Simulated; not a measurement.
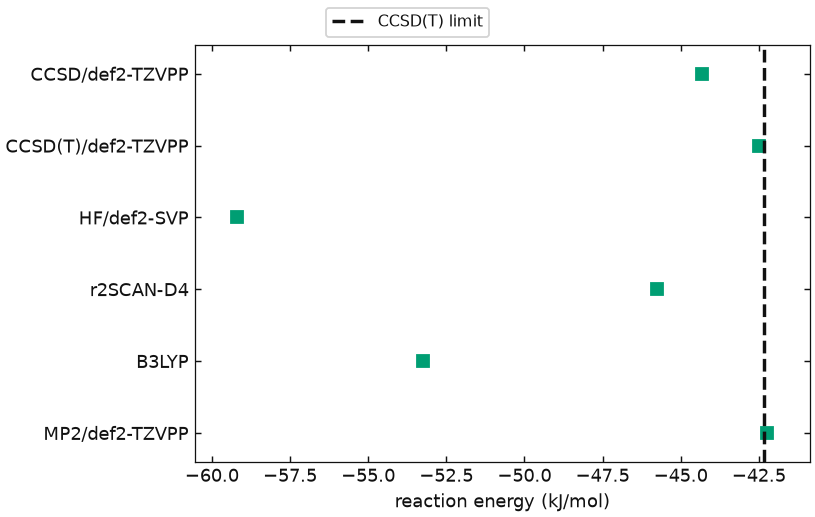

Electronic reaction energy of MgH₂S₂ ([SH][Mg][SH]) + HF (F) → MgHSF ([F][Mg][SH]) + H₂S (S) (SMILES in brackets) at several levels (functionals in def2-TZVPP unless a basis is named), isolated molecules at PBE0-D4 triple-zeta geometries, minima by their frequencies, no zero-point or thermal terms. The line is frozen-core CCSD(T) at the basis limit (MP2 extrapolated from triple and quadruple zeta, plus CCSD(T) less MP2 in a smaller set). No dispersion term is added to B3LYP. The distance of CCSD/def2-TZVPP, CCSD(T)/def2-TZVPP, HF/def2-SVP and MP2/def2-TZVPP to the limit includes basis error.

> Which level comes closest to the line (CCSD(T) limit), and which misses most?

Closest MP2/def2-TZVPP (−42.2 kJ/mol) and CCSD(T)/def2-TZVPP (−42.5 kJ/mol), against −42.4 kJ/mol; farthest HF/def2-SVP (−59.2 kJ/mol).

> Give the values.

| level | kJ/mol | less CCSD(T) limit |
| --- | --- | --- |
| CCSD/def2-TZVPP | −44.3 | −2.0 |
| CCSD(T)/def2-TZVPP | −42.5 | −0.2 |
| HF/def2-SVP | −59.2 | −16.8 |
| r2SCAN-D4 | −45.8 | −3.4 |
| B3LYP | −53.2 | −10.9 |
| MP2/def2-TZVPP | −42.2 | 0.1 |
| CCSD(T) limit | −42.4 | 0.0 |

Note: outer-core shells are correlated without core-valence functions, which makes the correlated values less sure.
